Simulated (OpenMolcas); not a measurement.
## Run report: InSiH$_{4}$F, single-point calculation (part 1 of 2)

InSiH$_{4}$F, computed with MP2/def2-SVP, RHF (OpenMolcas 26.06).

The geometry comes from this level: PBE0-D4/def2-TZVP.

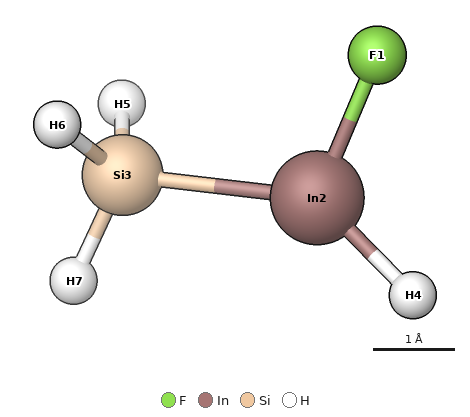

**Figure 1.** The input geometry (ball-and-stick view, seen at a tilt; atoms are numbered from 1 in the order of the input). Sticks mark near contacts. Bond lengths as drawn: F–In 1.97 Å, H–In 1.71 Å, H–Si 1.49 Å and In–Si 2.56 Å.

The input:
```
* FH4InSi MP2

&gateway
  baslib = $CurrDir
  coord
  7
  angstrom
  F       -0.196000      -2.340000       1.298800
  In      -0.756000      -1.164900      -0.176800
  Si       0.528000       1.043100      -0.028600
  H       -1.937800      -1.965900      -1.125300
  H        1.986000       0.765900      -0.108800
  H        0.226000       1.696000       1.272200
  H        0.149800       1.965800      -1.131400
  basis = def2-SVP
  group = NoSym

&seward

&scf
  thresholds = 1e-10 1e-07 1e-07 1e-05
  prorbitals = 1 2

&mbpt2
  frozen = 10
```

Hardware: 1 thread of AMD EPYC (Zen 3), 192 GiB of memory available, shared host.

Launch command:
```bash
export MOLCAS_MEM=1860
pymolcas calc.inp > calc.log
```

What the program printed:
```
--- Start Module: gateway ---

                                              &GATEWAY

                       available to each process: 1.9 GB of memory, 1 thread

 Basis Set     1 Label: F.DEF2-SVP
 Basis set is read from library:.
 basistype.tbl is not found

 Basis Set     2 Label: IN.DEF2-SVP
 Basis set is read from library:.
 basistype.tbl is not found

 Basis Set     3 Label: SI.DEF2-SVP
 Basis set is read from library:.
 basistype.tbl is not found

 Basis Set     4 Label: H.DEF2-SVP
 Basis set is read from library:.
 basistype.tbl is not found

++    Symmetry information:
      ---------------------

                    Character Table for C1

                             E
                    a        1  x, y, xy, Rz, z, xz, Ry, yz, Rx, I
--

++    Basis set information:
      ----------------------

      Basis set label: F.DEF2-SVP.........

      Electronic valence basis set:
      ------------------
      Associated Effective Charge   9.000000 au
      Associated Actual Charge      9.000000 au
      Nuclear Model: Point charge

      Shell  nPrim  nBasis  Cartesian Spherical Contaminant
         s       7       3        X
         p       4       2        X
         d       1       1                 X

      Basis set label: IN.DEF2-SVP....ECP.....

      Electronic valence basis set:
      ------------------
      Associated Effective Charge  21.000000 au
      Associated Actual Charge     49.000000 au
      Nuclear Model: Point charge

      Shell  nPrim  nBasis  Cartesian Spherical Contaminant
         s      10       4        X
         p       7       4        X
         d       6       2                 X

      Pseudo Potential specification:
      =======================================

      Number of Core Electrons:  28

      Potential  nTerms
           H       2
         s-H       4
         p-H       6
         d-H       6

      Effective Core Potential specification:
      =======================================

      Basis set label: SI.DEF2-SVP.........

      Electronic valence basis set:
      ------------------
      Associated Effective Charge  14.000000 au
      Associated Actual Charge     14.000000 au
      Nuclear Model: Point charge

      Shell  nPrim  nBasis  Cartesian Spherical Contaminant
         s      10       4        X
         p       7       3        X
         d       1       1                 X

      Basis set label: H.DEF2-SVP.........

      Electronic valence basis set:
      ------------------
      Associated Effective Charge   1.000000 au
      Associated Actual Charge      1.000000 au
      Nuclear Model: Point charge

      Shell  nPrim  nBasis  Cartesian Spherical Contaminant
         s       4       2        X
         p       1       1        X
--

++    Molecular structure info:
      -------------------------

                    ************************************************
                    **** Cartesian Coordinates / bohr, angstrom ****
                    ************************************************

     Center  Label                x              y              z                     x              y              z
        1      F1              -0.370386      -4.421959       2.454376             -0.196000      -2.340000       1.298800
        2      IN2             -1.428633      -2.201342      -0.334104             -0.756000      -1.164900      -0.176800
        3      SI3              0.997775       1.971173      -0.054046              0.528000       1.043100      -0.028600
        4      H4              -3.661911      -3.715013      -2.126509             -1.937800      -1.965900      -1.125300
        5      H5               3.752996       1.447341      -0.205602              1.986000       0.765900      -0.108800
        6      H6               0.427078       3.204976       2.404110              0.226000       1.696000       1.272200
        7      H7               0.283081       3.714824      -2.138036              0.149800       1.965800      -1.131400

                    ***************************************
                    *    InterNuclear Distances / bohr    *
                    ***************************************

               1 F1            2 IN2           3 SI3           4 H4            5 H5            6 H6
    1 F1       0.000000
    2 IN2      3.718420        0.000000
    3 SI3      7.002585        4.834850        0.000000
    4 H4       5.684929        3.239050        7.638095        0.000000
    5 H5       7.650258        6.338666        2.808667        9.236917        0.000000
    6 H6       7.668677        6.337961        2.809002        9.226731        4.578384        0.000000
    7 H7       9.366136        6.417566        2.809647        8.412227        4.573411        4.572939

               7 H7
    7 H7       0.000000

                    *******************************************
                    *    InterNuclear Distances / angstrom    *
                    *******************************************

               1 F1            2 IN2           3 SI3           4 H4            5 H5            6 H6
    1 F1       0.000000
    2 IN2      1.967703        0.000000
    3 SI3      3.705608        2.558492        0.000000
    4 H4       3.008335        1.714032        4.041906        0.000000
    5 H5       4.048342        3.354277        1.486283        4.887966        0.000000
    6 H6       4.058089        3.353904        1.486460        4.882576        2.422777        0.000000
    7 H7       4.956346        3.396030        1.486801        4.451559        2.420145        2.419895

               7 H7
    7 H7       0.000000

                    **************************************
                    *    Valence Bond Angles / degree    *
                    **************************************
                          Atom centers                 Phi
                      5 H5       3 SI3      6 H6       109.17
                      5 H5       3 SI3      7 H7       108.98
                      6 H6       3 SI3      7 H7       108.95
--

            Nuclear Potential Energy            168.68156467 au

--- Stop Module: gateway /rc=_RC_ALL_IS_WELL_ ---

--- Start Module: seward ---

                                              &SEWARD

                       available to each process: 1.9 GB of memory, 1 thread

               SEWARD will generate:
                  Multipole Moment integrals up to order  2
                  Kinetic Energy integrals
                  Nuclear Attraction integrals (point charge)
                  One-Electron Hamiltonian integrals modified with ECP contributions
                  Velocity integrals
                  Pseudo Potential integrals
                  Orbital angular momentum around ( -0.8587  -1.6703   0.0280 )
                  Velocity quadrupole around ( -0.8587  -1.6703   0.0280 )
                  Two-Electron Repulsion integrals

                   Integrals are discarded if absolute value <: 1.00E-14
                   Integral cutoff threshold is set to       <: 1.00E-16

            Nuclear Potential Energy            168.68156467 au

      Basis set specifications :
      Symmetry species         a
      Basis functions           78

--- Stop Module: seward /rc=_RC_ALL_IS_WELL_ ---
--- Module seward spent 3 seconds ---

--- Start Module: scf ---

                                                &SCF

                       available to each process: 1.9 GB of memory, 1 thread

++    Input section:
      --------------

      Header of the integral files:

      Cartesian coordinates in angstrom:
      -----------------------------------------------------
      No.  Label        X            Y            Z
      -----------------------------------------------------
       1   F1        -0.19600000  -2.34000000   1.29880000
       2   IN2       -0.75600000  -1.16490000  -0.17680000
       3   SI3        0.52800000   1.04310000  -0.02860000
       4   H4        -1.93780000  -1.96590000  -1.12530000
       5   H5         1.98600000   0.76590000  -0.10880000
       6   H6         0.22600000   1.69600000   1.27220000
       7   H7         0.14980000   1.96580000  -1.13140000
      -----------------------------------------------------
      Nuclear repulsion energy =  168.68156467
--

++    Orbital specifications:
      -----------------------

      Symmetry species               1
                                     a
      Frozen orbitals                0
      Occupied orbitals             24
      Secondary orbitals            54
      Deleted orbitals               0
      Total number of orbitals      78
      Number of basis functions     78
--

      Molecular charge                           0.000

++    Optimization specifications:
      ----------------------------

      SCF Algorithm: Conventional
      Minimized density differences are used
      Number of density matrices in core                 5
      Maximum number of NDDO SCF iterations            400
      Maximum number of HF SCF iterations              400
      Threshold for SCF energy change             1.00E-10
      Threshold for density matrix                1.00E-07
      Threshold for Fock matrix                   1.00E-07
      Threshold for linear dependence             1.00E-09
      Threshold at which DIIS is turned on        1.50E-01
      Maximum depth in the DIIS procedure                5
      Maximum depth in the BFGS Hessian update          30
      Threshold at which QNR/C2DIIS is turned on  7.50E-02
      Threshold for Norm(delta) (QNR/C2DIIS)      1.00E-05
      All orbitals punched on: SCFORB
--

      Input vectors read from INPORB
      Orbital file label: *Guess orbitals

++ Convergence information
                                   SCF        iterations: Energy and convergence statistics

Iter     Tot. SCF        One-elec.       Two-elec.     Energy      Max Dij or  Max Fij      DNorm      TNorm      AccCon     Time
         Energy          Energy          Energy        Change      Delta Norm                                                in Sec.
   1  -560.872398659 -1187.783055513   458.229092188   0.00E+00    5.65E-01*   1.85E+01*    2.00E+01   1.59E+02   None         0.
   2  -579.627929025 -1215.481945767   467.172452075  -1.88E+01*   1.49E-01*   3.35E-01*    6.84E+00   1.61E+02   EDIIS        0.
   3  -579.712271105 -1214.921053382   466.527217611  -8.43E-02*   3.78E-02*   7.73E-02*    1.22E+00   1.60E+02   c2DIIS       0.
   4  -579.740840145 -1214.137641399   465.715236588  -2.86E-02*   4.76E-02*   2.72E-02*    2.78E-01   1.60E+02   QNRc2DIIS    0.
   5  -579.742790950 -1214.795762332   466.371406716  -1.95E-03*   1.83E-02*   1.92E-02*    1.18E-01   1.60E+02   QNRc2DIIS    0.
   6  -579.744502973 -1214.548382554   466.122314914  -1.71E-03*   4.61E-03*   5.52E-04*    1.10E-02   1.60E+02   QNRc2DIIS    0.
   7  -579.744522844 -1214.550561899   466.124474389  -1.99E-05*   4.27E-04*   1.32E-04*    5.83E-03   1.60E+02   QNRc2DIIS    0.
   8  -579.744523098 -1214.550781202   466.124693439  -2.54E-07*   1.03E-04*   1.52E-05*    1.33E-03   1.60E+02   QNRc2DIIS    0.
   9  -579.744523111 -1214.550978274   466.124890497  -1.30E-08*   2.24E-05*   5.31E-06*    2.34E-04   1.60E+02   QNRc2DIIS    0.
  10  -579.744523111 -1214.550738021   466.124650244  -7.53E-10*   6.37E-06    1.59E-06*    5.82E-05   1.60E+02   QNRc2DIIS    0.
  11  -579.744523111 -1214.550760339   466.124672561  -6.30E-11    2.31E-06    4.24E-07*    3.89E-05   1.60E+02   QNRc2DIIS    0.
  12  -579.744523111 -1214.550769651   466.124681874  -6.59E-12    3.77E-07    6.63E-08     7.44E-05   1.60E+02   QNRc2DIIS    0.

       Convergence after  12 Iterations
--

 *****************************************************************************************************************************
 *                                             SCF/KS-DFT Program, Final results                                             *
 *                                                       Final Results                                                       *
 *****************************************************************************************************************************

::    Total SCF energy                               -579.7445231114
      One-electron energy                           -1214.5507696510
      Two-electron energy                             466.1246818736
      Nuclear repulsion energy                        168.6815646660
      Kinetic energy (interpolated)                   463.8413762487
      Virial theorem                                    1.2498766880
      Total spin, S(S+1)                                0.0000000000
      Total spin, S                                     0.0000000000
      Max non-diagonal density matrix element           0.0000003853
      Max non-diagonal Fock matrix element              0.0000000354

      All orbitals with orbital energies smaller than  E(LUMO)+0.5 are printed

++    Molecular orbitals:
      -------------------

      Title: SCF orbitals

      Molecular orbitals for symmetry species 1: a
```

The OpenMolcas run behind this (7 atoms in its input) took 10 s (wall time) on one thread of AMD EPYC 7R43 (Zen 3). The machine was shared with other jobs.
